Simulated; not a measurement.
# Calculations on CH$_{7}$NSi and related structures

**1. Relaxation**

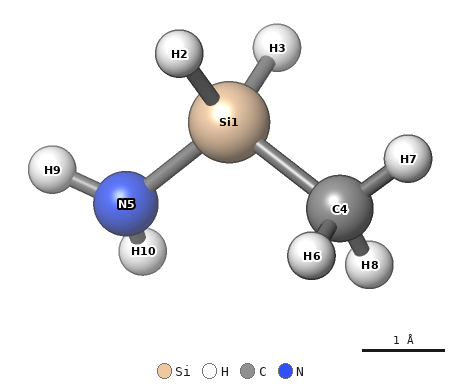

CH₇NSi, before the relaxation. Style: ball-and-stick. Shown at a tilt.

It is one of the separated products of a reaction.

Computed with RKS PBE0-D4/def2-TZVP.

Input
```yaml
crystal:
  periodic: [false, false, false]
  atoms:
    - {symbol: Si, position_ang: [-0.354049, 1.104811, -1.389886]}
    - {symbol: H, position_ang: [-0.663511, 2.559856, -1.451191]}
    - {symbol: H, position_ang: [-0.466599, 0.564858, -2.779769]}
    - {symbol: C, position_ang: [1.382534, 0.800565, -0.785184]}
    - {symbol: N, position_ang: [-1.487708, 0.424427, -0.271771]}
    - {symbol: H, position_ang: [1.560450, 1.309635, 0.164810]}
    - {symbol: H, position_ang: [2.112687, 1.164339, -1.512425]}
    - {symbol: H, position_ang: [1.556027, -0.268681, -0.638095]}
    - {symbol: H, position_ang: [-2.435472, 0.768374, -0.303001]}
    - {symbol: H, position_ang: [-1.490910, -0.580236, -0.162254]}
basis:
  gaussian: {orbitals: def2-TZVP}
hamiltonian: {xc: pbe0, dispersion: d4}
relax: {f_tol: 0.005, max_steps: 200}
```

Run as
```bash
dft run in.yaml --threads 8 --pin off --events-out ev --progress --plain --max-ram 19148MiB
```

**Where does the relaxation end?**

Over 4 accepted moves (5 points after the start) the energy falls by 0.39 kJ/mol. Largest force component: 0.12 eV/Å at the start, 0.0049 eV/Å at the end. The line search rejected the trial step at point 3 of the run, counted from 0. H10 moves most after the best rigid fit: 0.11 Å. By element the largest moves are H 0.11 Å, N 0.02 Å, Si 0.01 Å, C 0.01 Å. Near-neighbour distances that change, for instance: Si1–N5 1.732 → 1.724 Å. Among the angles between lasting bonds that change: Si1–N5–H10 117.6° → 119.8°. Cost: 5 s on 8 threads of Arm Neoverse V1, on a shared host.

History of the run:

```csv
step,"E − E(0), kJ/mol","largest force component, eV/Å",note
0,0.00,0.1189,
1,-0.16,0.1011,
2,-0.33,0.1356,
3,0.79,0.2934,rejected
4,-0.38,0.0373,
5,-0.39,0.0049,
```

Final geometry:

```xyz
10

Si   -0.3572    1.1049   -1.4030
H    -0.6599    2.5603   -1.4810
H    -0.4550    0.5623   -2.7947
C     1.3749    0.7933   -0.7876
N    -1.4925    0.4382   -0.2898
H     1.5258    1.2413    0.1967
H     2.1106    1.2135   -1.4779
H     1.5727   -0.2792   -0.7079
H    -2.4477    0.7576   -0.3161
H    -1.4583   -0.5443   -0.0675
```

After the run, drawn alike:

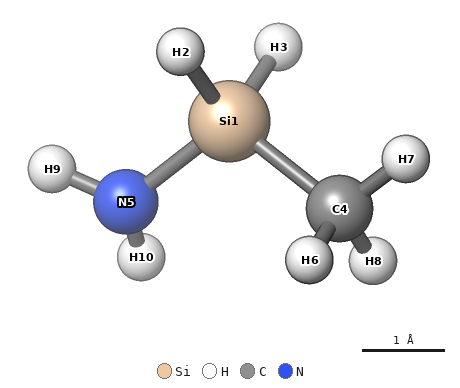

**2. Relaxation**

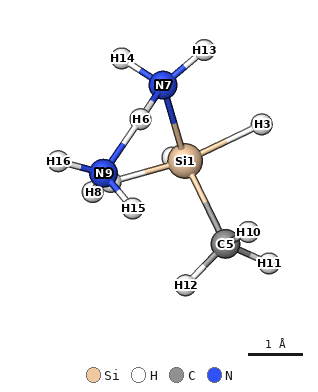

Starting structure of CH$_{12}$N$_{2}$Si (started from a transition state, displaced along its imaginary mode). A ball-and-stick model, seen from a free direction.

Level of theory: RKS PBE0-D4/def2-TZVP.

The input:
```yaml
crystal:
  periodic: [false, false, false]
  atoms:
    - {symbol: Si, position_ang: [-0.234144, 0.161988, -1.186066]}
    - {symbol: H, position_ang: [-0.119699, -1.246173, -0.780612]}
    - {symbol: H, position_ang: [-0.621473, 1.683233, -1.523379]}
    - {symbol: H, position_ang: [-0.561503, -0.303725, -2.588676]}
    - {symbol: C, position_ang: [1.548235, 0.662594, -0.729013]}
    - {symbol: H, position_ang: [-0.869140, -0.108118, 1.124056]}
    - {symbol: N, position_ang: [-1.530410, 0.297689, 0.234661]}
    - {symbol: H, position_ang: [0.250152, -1.314782, 1.007900]}
    - {symbol: N, position_ang: [0.052002, -0.918380, 1.693887]}
    - {symbol: H, position_ang: [1.560229, 1.293396, 0.165037]}
    - {symbol: H, position_ang: [1.987804, 1.263057, -1.525062]}
    - {symbol: H, position_ang: [2.163950, -0.220700, -0.552759]}
    - {symbol: H, position_ang: [-1.997826, 1.208291, 0.223167]}
    - {symbol: H, position_ang: [-2.240673, -0.404726, 0.021482]}
    - {symbol: H, position_ang: [0.885391, -0.454628, 2.040811]}
    - {symbol: H, position_ang: [-0.272693, -1.598913, 2.374866]}
basis:
  gaussian: {orbitals: def2-TZVP}
hamiltonian: {xc: pbe0, dispersion: d4}
relax: {f_tol: 0.005, max_steps: 200}
```

Run as
```bash
dft run in.yaml --threads 8 --pin off --events-out ev --progress --plain --max-ram 19148MiB
```

Q: Predict the outcome.

A: Over 35 accepted moves (36 points after the start) the energy falls by 2.919 eV. Largest force component: 15 eV/Å at the start, 0.0045 eV/Å at the end. The line search rejected the trial step at point 22 of the run, counted from 0. H4 moves most after the best rigid fit: 1.52 Å. By element the largest moves are H 1.52 Å, Si 0.84 Å, N 0.73 Å, C 0.30 Å. Some distances before and after: Si1–N7 1.928 → 3.268 Å, H6–N9 1.353 → 2.190 Å, H8–N9 0.817 → 1.014 Å, H6–N7 1.180 → 1.020 Å. Bonds break, among them: Si1–N7 (1.93 → 3.27 Å). Among the angles between lasting bonds that change: H2–Si1–H3 169.9° → 109.5°, H3–Si1–C5 91.6° → 112.9°, H2–Si1–H4 88.7° → 106.0°.

The structure at the end:

```xyz
16

Si    0.1484   -0.0839   -1.8978
H    -0.4172   -1.2266   -1.1270
H    -0.9568    0.7701   -2.3987
H     0.8214   -0.6834   -3.0897
C     1.4114    0.8701   -0.9036
H    -1.2623    0.2001    1.3212
N    -1.6431    0.8769    0.6606
H     0.2257   -1.7153    1.0861
N     0.1109   -1.3540    2.0262
H     0.9240    1.3185   -0.0374
H     1.8564    1.6632   -1.5089
H     2.2185    0.2147   -0.5664
H    -1.8435    1.7291    1.1694
H    -2.5296    0.5161    0.3303
H     0.9996   -0.9524    2.2998
H    -0.0637   -2.1430    2.6362
```

After the run, drawn alike:

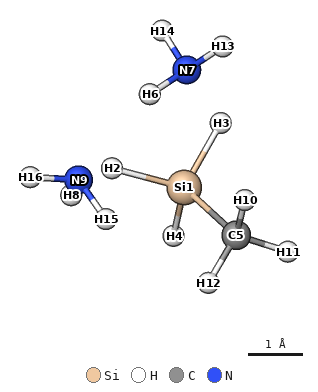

**3. Reaction**

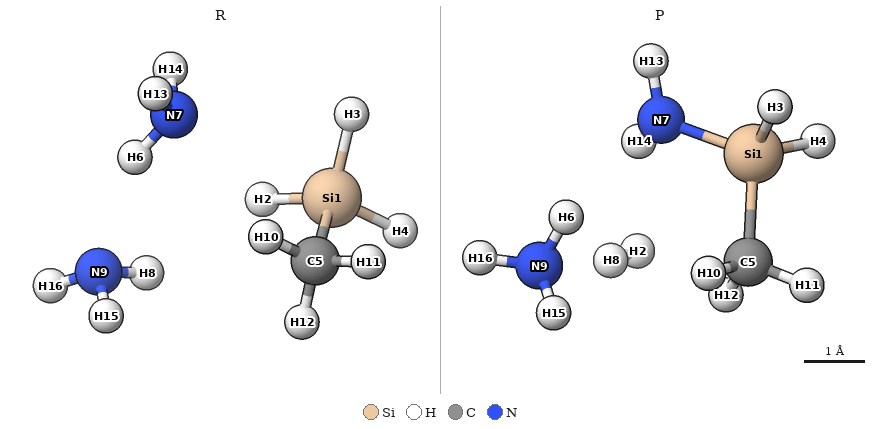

Reactant (R) and product (P) of one elementary step of CH₁₂N₂Si. The picture is a ball-and-stick view, seen at a tilt.

Stationary points at PBE0-D4/def2-TZVP, single-point energies with CCSD(T)/CBS, r2SCAN0-D4, wB97X-V (def2-TZVPP where no basis is named). The energies are electronic, without zero-point or thermal terms, and both ends are the minima reached downhill from the saddle, with any fragments still in contact. CCSD(T)/CBS stands for a frozen-core estimate: MP2 correlation extrapolated from def2-TZVPP and def2-QZVPP, CCSD(T) minus MP2 from the smaller set.

R:
```xyz
16

Si    0.1473   -0.0780   -1.8981
H    -0.4167   -1.2236   -1.1305
H    -0.9590    0.7764   -2.3958
H     0.8201   -0.6733   -3.0923
C     1.4100    0.8742   -0.9018
H    -1.2616    0.1949    1.3226
N    -1.6435    0.8733    0.6643
H     0.2280   -1.7184    1.0808
N     0.1135   -1.3600    2.0221
H     0.9227    1.3195   -0.0340
H     1.8538    1.6695   -1.5050
H     2.2179    0.2186   -0.5671
H    -1.8444    1.7237    1.1758
H    -2.5299    0.5127    0.3335
H     1.0019   -0.9584    2.2963
H    -0.0600   -2.1511    2.6297
```

P:
```xyz
16

Si   -0.3613    1.0690   -1.4158
H    -0.2522   -2.8772   -0.3379
H    -0.6771    2.5208   -1.5120
H    -0.4741    0.4948   -2.7918
C     1.3777    0.7870   -0.8072
H    -0.3446   -0.0426    1.7276
N    -1.4900    0.4113   -0.2792
H    -0.1014   -2.5169    0.3042
N     0.1662   -0.7910    2.1876
H     1.5551    1.3199    0.1298
H     2.1049    1.1360   -1.5445
H     1.5560   -0.2776   -0.6343
H    -2.4393    0.7504   -0.3170
H    -1.4887   -0.5904   -0.1452
H     1.1142   -0.4666    2.3333
H    -0.2453   -0.9269    3.1027
```

> What is the transition state like, and how high is the barrier?

Counted by bonded pieces, R holds CH₆Si + NH₃ + NH₃ and P holds CH₇NSi + H₂ + NH₃. From R over the saddle to P, bonds form: Si1–N7 (3.27 → 1.85 → 1.73 Å), H2–H8 (2.36 → 1.35 → 0.75 Å), H6–N9 (2.19 → 1.14 → 1.02 Å). Bonds break: Si1–H2 (1.49 → 1.74 → 4.09 Å), H6–N7 (1.02 → 1.52 → 2.35 Å), H8–N9 (1.01 → 1.10 → 2.57 Å). The saddle has one imaginary mode, 671i cm⁻¹. With CCSD(T)/CBS the barrier is 173.8 kJ/mol from R and 192.8 kJ/mol from P, and P lies 19.1 kJ/mol below R.

| level | barrier from R (kJ/mol) | barrier from P (kJ/mol) | P less R (kJ/mol) |
| --- | --- | --- | --- |
| CCSD(T)/CBS | 173.8 | 192.8 | −19.1 |
| r2SCAN0-D4 | 153.2 | 170.6 | −17.4 |
| wB97X-V | 172.2 | 187.6 | −15.5 |

Against CCSD(T)/CBS, wB97X-V comes closest on the barrier from R (−1.6 kJ/mol) and r2SCAN0-D4 misses most (−20.6 kJ/mol).

Saddle geometry:

```xyz
16

Si   -0.2776    0.2793   -1.1958
H    -0.0822   -1.3522   -0.6098
H    -0.6108    1.7384   -1.5837
H    -0.5443   -0.3332   -2.5353
C     1.5212    0.6528   -0.7156
H    -0.7230   -0.1783    1.3164
N    -1.5472    0.3354    0.1434
H     0.2003   -1.3337    0.7127
N     0.0619   -0.8986    1.7167
H     1.5390    1.2600    0.1973
H     1.9713    1.2749   -1.4939
H     2.1413   -0.2339   -0.5657
H    -2.0433    1.2197    0.1413
H    -2.2278   -0.4095    0.0297
H     0.9048   -0.4481    2.0537
H    -0.2833   -1.5727    2.3888
```

The saddle point in the same view, with dashed sticks for the bonds that form or break:

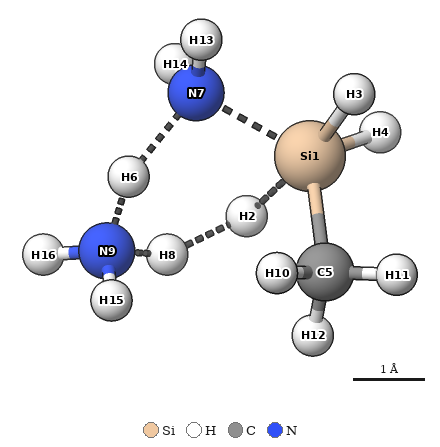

**4. Path**

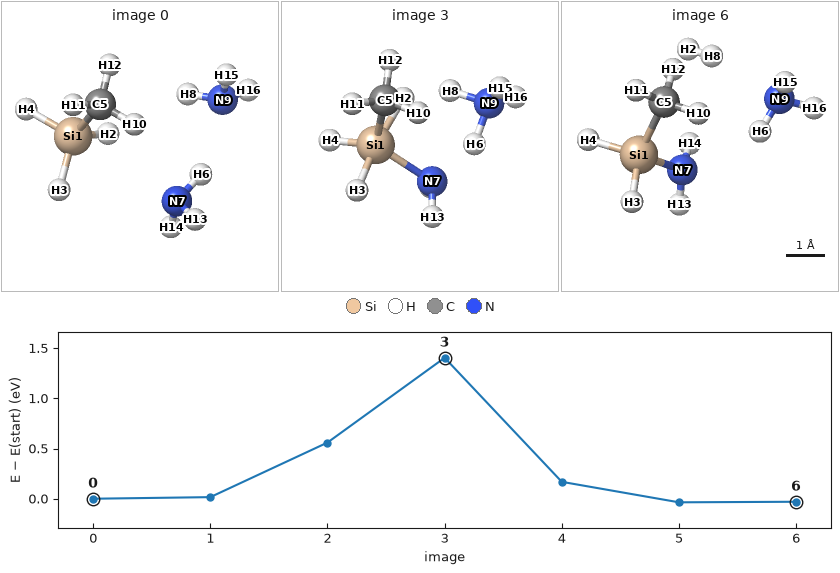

A search for the minimum-energy path of CH12N2Si by the nudged elastic band. Images are numbered from 0 (start) to 6 (end). A ball-and-stick model, seen at a tilt.

All numbers below come from an electronic-structure code, RKS PBE0-D4/def2-SVP. Run with 5 movable images; climbing image.

Q: Describe the mechanism and the energy profile.

A: The highest point, image 3, lies 1.40 eV above the start and 1.43 eV above the end; the end is at −0.03 eV relative to the start. Image 5 lies below both ends, at −0.04 eV, so an end isn't at the bottom of its valley. Breaking: H6–N7 (1.02 → 1.50 at the top → 2.35 Å), H8–N9 (1.01 → 1.13 at the top → 2.57 Å), Si1–H2 (1.49 → 1.79 at the top → 4.09 Å). Forming: H2–H8 (2.36 → 1.28 at the top → 0.75 Å), H6–N9 (2.19 → 1.15 at the top → 1.02 Å), Si1–N7 (3.27 → 1.87 at the top → 1.73 Å). The band converged in 21 iterations. The largest component of the band force went from 4.3 to 0.046 eV/Å. The climbing image converged on the top of the path. The largest force component is 0.35 eV/Å at the start and 0.48 eV/Å at the end; unless such forces sit on atoms held in place, that end is no minimum, and the barrier measured from it can be far off.

The run took 2.2 min on 8 threads of Arm Neoverse V1, with other jobs on the host.
